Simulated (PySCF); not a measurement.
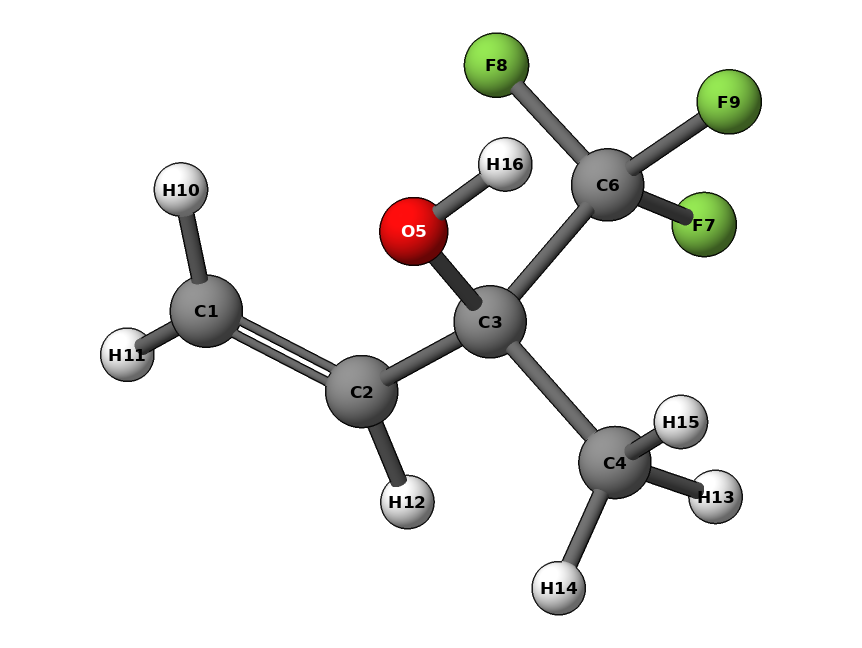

The questions are on isotropic NMR shieldings of the F atoms. Geometry: a frame of a GFN2-xTB molecular-dynamics simulation, not a minimum. Level of theory: GIAO PBE0/pcSseg-1 NMR shielding, non-relativistic, gas phase (PySCF 2.14.0).

List the isotropic NMR shieldings of the F atoms.

```tsv
atom	σ (ppm)
F7	262.8
F8	259.1
F9	257.2
```

Time and hardware: the PBE0/pcSseg-1 NMR shielding run behind this (16 atoms in its input) needed 70 s of wall time on one thread (processor not recorded).
